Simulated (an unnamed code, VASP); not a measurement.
# InGa3N4 (random wurtzite alloy of GaN and InN) in two plane-wave programs, part 2 of 2

Wanted: the spread between two codes on one cell, functional and k mesh.  The cell is taken from a series of runs on this material, whose earlier steps may have relaxed or scaled it; both programs get it as it stands.

VASP 6.6.1 and the unnamed code.

So far: Set-up; the unnamed code: relaxation, PBE.

## (3) VASP: single point, PBE

Level of this step: PBE; plane waves and PAW (Ga_d, N, In_d) (VASP).

The same cell, functional, mesh and smearing now go to VASP, with its own data sets and cutoff.

Lines of VASP's logs that name or quote its potential files are left out.

INCAR reads:

```
SYSTEM = InGa3N4
PREC = Accurate
ENCUT = 520
EDIFF = 1E-06
NELM = 120
ISMEAR = -1
SIGMA = 0.05
LREAL = Auto
ALGO = Normal
GGA = PE
NBANDS = 376
LORBIT = 11
LWAVE = .FALSE.
LCHARG = .FALSE.
ISIF = 2
LASPH = .TRUE.
GGA_COMPAT = .FALSE.
EFERMI = MIDGAP
KPAR = 4
```

POSCAR reads:

```
InGa3N4
1.0
    9.8340000000      0.0000000000      0.0000000000
   -4.9170000000      8.5164900000      0.0000000000
    0.0000000000      0.0000000000     10.6290000000
Ga N In
27 36 9
Direct
    0.0141672886      0.0058005117      0.0056355254
    0.9851028953      0.9851946048      0.4928497507
    0.1281632117      0.2164037062      0.7510019757
    0.0008892780      0.3357016799      0.0031141217
    0.1110520419      0.5602777670      0.2413397309
    0.0052019893      0.3430051582      0.5006868003
    0.1271458190      0.5689550507      0.7422241039
    0.9925205906      0.6575244027      0.4935365509
    0.1229853114      0.8819478447      0.7402389689
    0.3257901203      0.9954687905      0.9912691693
    0.3398567951      0.0163212779      0.5004045536
    0.4473704900      0.2353551757      0.7648226550
    0.3363708312      0.3311105866      0.9971869414
    0.4350202385      0.5569430599      0.2597233983
    0.3333328219      0.3134624710      0.4950042337
    0.4552125898      0.5586456392      0.7494308025
    0.4368913450      0.8951575121      0.2437858688
    0.3247996402      0.6505144725      0.5085520745
    0.4613517769      0.8934784166      0.7661021733
    0.6627186728      0.0006458060      0.9946373130
    0.7837571277      0.2330420161      0.2527989463
    0.6699515593      0.0020548371      0.5030953053
    0.7882716304      0.2085953251      0.7489886161
    0.6578762746      0.3310871028      0.9933013454
    0.7635406466      0.5475612606      0.2526107818
    0.6631445860      0.6609647871      0.4934612852
    0.7816758863      0.8749848823      0.7453758585
    0.1239019457      0.2276289880      0.0510584251
    0.0006732401      0.9977467243      0.3103960862
    0.1199874914      0.2280164716      0.5586132280
    0.9915168892      0.9889520213      0.8088060965
    0.1052674174      0.5429936511      0.0573337097
    0.0062218541      0.3331067142      0.3146768275
    0.1034501674      0.5636829257      0.5570232383
    0.9984820791      0.3348327774      0.8099444915
    0.1161196409      0.8878422918      0.0557531282
    0.9963213369      0.6584754987      0.3173111299
    0.1132607260      0.8912357086      0.5615674099
    0.9921618109      0.6677281368      0.8114968482
    0.4337021541      0.2197736391      0.0551415938
    0.3319574513      0.9995667229      0.3142816822
    0.4446812226      0.2163097708      0.5659234171
    0.3424433517      0.0167557292      0.8098598175
    0.4603203007      0.5561093831      0.0638630163
    0.3317339276      0.3376390978      0.3035657164
    0.4444126744      0.5579528656      0.5640323643
    0.3487964995      0.3358073573      0.7998306520
    0.4522069477      0.8999599600      0.0649167372
    0.3459750655      0.6855641232      0.3233229843
    0.4394527473      0.8762412684      0.5662056638
    0.3267582568      0.6630548501      0.8173675793
    0.7833672708      0.2258559571      0.0576818139
    0.6583248247      0.0013150958      0.3111299276
    0.7862199271      0.2118948064      0.5688775990
    0.6716263642      0.9837855736      0.8036221658
    0.7741860319      0.5597611222      0.0547276320
    0.6683439093      0.3332711011      0.3072725562
    0.7720854612      0.5546651261      0.5554426569
    0.6743079864      0.3419249010      0.8094740803
    0.7870430521      0.9034942799      0.0629598269
    0.6537224743      0.6674815564      0.3007244332
    0.7871924717      0.8929735137      0.5637313012
    0.6652637290      0.6549529207      0.8180355631
    0.1142290383      0.2328306615      0.2557719447
    0.0036932201      0.6750903248      0.0073195973
    0.1121935611      0.8768988163      0.2463825383
    0.4560643456      0.2256328605      0.2558189858
    0.3325916029      0.6598140783      0.0055696679
    0.6566391694      0.3204371754      0.4905635525
    0.7748242503      0.5595732514      0.7481889171
    0.6644337693      0.6707223281      0.0039138207
    0.7822289447      0.8930322234      0.2508232195
```

KPOINTS reads:

```
Automatic mesh
0
Gamma
2 2 1
0 0 0
```

PAW data sets: Ga_d, N and In_d (PBE family, release 64).

Run with:

```console
mpirun -np 8 vasp_std
```

Numbers of over 12 decimals in the logs are rounded to 6 here.

The log of the run:

```text
[banner, memory and clock lines left out]
running    8 mpi-ranks, on    1 nodes
[...]
|                                                                             |
|           W    W    AA    RRRRR   N    N  II  N    N   GGGG   !!!           |
|           W    W   A  A   R    R  NN   N  II  NN   N  G    G  !!!           |
|           W    W  A    A  R    R  N N  N  II  N N  N  G       !!!           |
|           W WW W  AAAAAA  RRRRR   N  N N  II  N  N N  G  GGG   !            |
|           WW  WW  A    A  R   R   N   NN  II  N   NN  G    G                |
|           W    W  A    A  R    R  N    N  II  N    N   GGGG   !!!           |
|                                                                             |
|     For optimal performance we recommend to set                             |
|       NCORE = 2 up to number-of-cores-per-socket                            |
|     NCORE specifies how many cores store one orbital (NPAR=cpu/NCORE).      |
|     This setting can greatly improve the performance of VASP for DFT.       |
|     The default, NCORE=1 might be grossly inefficient on modern             |
|     multi-core architectures or massively parallel machines. Do your        |
|     Unfortunately you need to use the default for GW and RPA                |
|     calculations (for HF NCORE is supported but not extensively tested      |
|     yet).                                                                   |
|                                                                             |

 LDA part: xc-table for (Slater+PW92), standard interpolation
 POSCAR, INCAR and KPOINTS ok, starting setup
[...]
entering main loop
       N       E                     dE             d eps       ncg     rms          rms(c)
DAV:   1     0.123441747238E+05    0.12344E+05   -0.23537E+05  3024   0.304E+03
DAV:   2     0.298169856770E+04   -0.93625E+04   -0.89343E+04  3008   0.904E+02
DAV:   3     0.883138614366E+02   -0.28934E+04   -0.27309E+04  3504   0.346E+02
DAV:   4    -0.419602436397E+03   -0.50792E+03   -0.49179E+03  3408   0.141E+02
[...]
DAV:  31    -0.408045877963E+03    0.12166E-04   -0.25426E-05  4000   0.109E-01    0.154E-02
DAV:  32    -0.408045878055E+03   -0.91473E-07   -0.10415E-05  3512   0.105E-02    0.146E-02
DAV:  33    -0.408045877926E+03    0.12913E-06   -0.32496E-07  1704   0.707E-03
   1 F= -.40804588E+03 E0= -.40804583E+03  d E =-.860723E-04
```

Parts of OUTCAR (step 3):

```text
  Total       68.8998582     53.2529029     49.7417055      9.7420697      1.6963945     -2.3291904
  in kB      124.0068452     95.8452550     89.5257571     17.5339015      3.0531925     -4.1921066
  external PRESSURE =     103.1259524 kB  Pullay stress =       0.0000000 kB

 POSITION                                       TOTAL-FORCE (eV/Angst)
 -----------------------------------------------------------------------------------
      0.11080      0.04940      0.05990        -1.696377     -0.009829     -1.667585
      4.84330      8.39040      5.23850         2.043000      1.673855      0.850103
      0.19630      1.84300      7.98240        -2.186074     -0.264862     -0.593736
     -1.64190      2.85900      0.03310         0.223078     -1.676660     -1.870623
     -1.66280      4.77160      2.56520         0.657289     -0.720660      1.642764
     -1.63540      2.92120      5.32180         0.500217     -1.106556      0.752177
     -1.54720      4.84550      7.88910        -2.233992     -1.554865      0.779154
      6.52740      5.59980      5.24580        -0.741213      1.523384      1.316496
     -3.12710      7.51110      7.86800        -1.289160      0.417574      0.963676
     -1.69090      8.47790     10.53620         0.937603      1.304170      0.359284
      3.26190      0.13900      5.31880         0.509766     -4.022535      0.511270
      3.24220      2.00440      8.12930         4.065132     -1.894401     -1.814553
      1.67980      2.81990     10.59910        -0.151799      1.186391     -0.147283
      1.53950      4.74320      2.76060         0.139021      0.377468     -1.011788
[...]
-----------------------------------------------------------------------------------
    total drift:                                0.014256      0.010254     -0.024666

  FREE ENERGIE OF THE ION-ELECTRON SYSTEM (eV)
  ---------------------------------------------------
  free  energy   TOTEN  =      -408.0458779258 eV

  energy  without entropy=     -408.0457918535  energy(sigma->0) =     -408.04583489

[... 3 further parts left out ...]
[key lines of the parts left out:]
E-fermi :   6.4350
```

The run ends at a pressure of 10.31 GPa, with forces up to 7.1 eV/Å.

## (4) Comparison

Known differences besides the PAW data sets themselves: the cutoff is 420 eV in the unnamed code and 520 eV in VASP (PREC = Accurate, projectors in real space). Total energies have different zeros and are not compared.

Forces on 10 of the 72 atoms, picked by the larger force of the two programs (eV/Å; atoms numbered as in POSCAR):

```tsv
atom	unnamed code x, y, z	VASP x, y, z
Ga12	4.142, -1.934, -1.841	4.065, -1.894, -1.815
N33	-5.341, 3.160, 1.262	-5.303, 3.134, 1.248
N36	0.018, 4.853, -0.048	0.028, 4.810, -0.063
N39	4.337, 1.852, -1.078	4.331, 1.853, -1.089
N44	-4.924, -4.455, 2.842	-4.863, -4.414, 2.816
N56	1.517, -3.592, 3.045	1.514, -3.585, 3.042
N57	3.963, 2.610, -1.714	3.931, 2.592, -1.714
N63	-4.473, 2.976, -2.074	-4.452, 2.957, -2.087
In65	-0.124, -4.001, -2.450	-0.141, -3.962, -2.438
In67	-3.609, -1.466, -3.168	-3.571, -1.445, -3.158
```

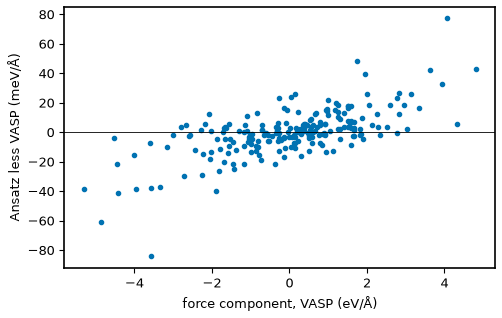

Difference of the force components against their size.

The forces differ by 16 meV/Å r.m.s., which is 0.9 % of the r.m.s. force of 1.76 eV/Å (both taken over all components).

## (5) Outcome

* r.m.s. force difference (single point, PBE): 0.93 % of the r.m.s. force

What this shows: The r.m.s. force difference is 0.93 % of the r.m.s. force (single point, PBE), within the 3 % picked in this series as the mark of a large difference. 1 further run on this material is not shown. How closely two codes agree says nothing of how well the functional describes the real material.

[Lines on the potential files, build, host, timing and source positions are cut from VASP's logs without a mark.]

[Logs are printed without paths, hosts, clocks, repeated set-up lines and the standing remarks that a program may print on its own settings, such as how far it seeks lower states.]

[Hosts, paths, dates, database ids (printed as entryN), source tags and the programs' standing remarks are cut or masked in the printed files.]
